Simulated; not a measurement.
# 43SiO₂–29B₂O₃–14K₂O–14Al₂O₃ (mol %) glass: distribution of bond angles

A 43SiO₂–29B₂O₃–14K₂O–14Al₂O₃ (mol %) glass at 2.36 g/cm³. 81 atoms were melted at 3000 K with Guillot and Sator's pair potential (2007) with the boron terms of Wang and co-workers (2018) and cooled to 300 K at 10 K/ps; the structure is a snapshot at 300 K.

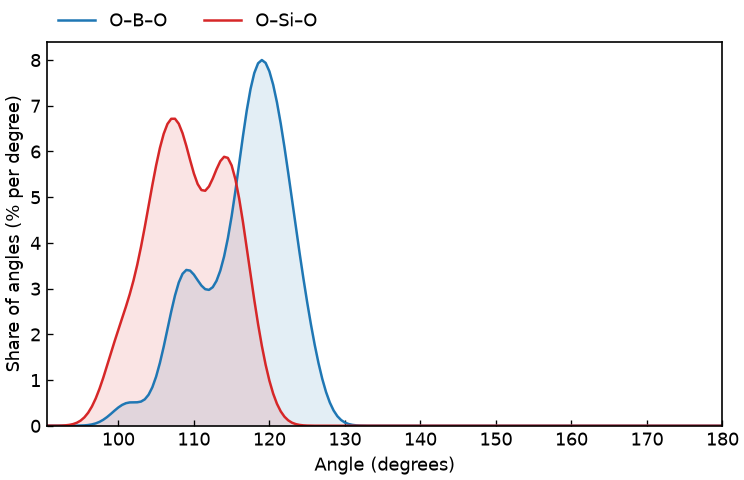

The O–B–O angles average 116.6° with a standard deviation of 5.6°; 10 of the 12 B atoms have three neighbours and 2 four, counted to 1.9 Å. The O–Si–O angles average 109.3° with a standard deviation of 5.1°; nearly all Si atoms have four neighbours. The curves are smoothed by 2°.

Unless a measurement is named, the values are calculated.

Run time: 13 s on 4 threads of Arm Neoverse V1, shared host (SCF, PBE, K2Al2Si3B4O16, 81 atoms, k-mesh 1×1×1, cutoff 420 eV).
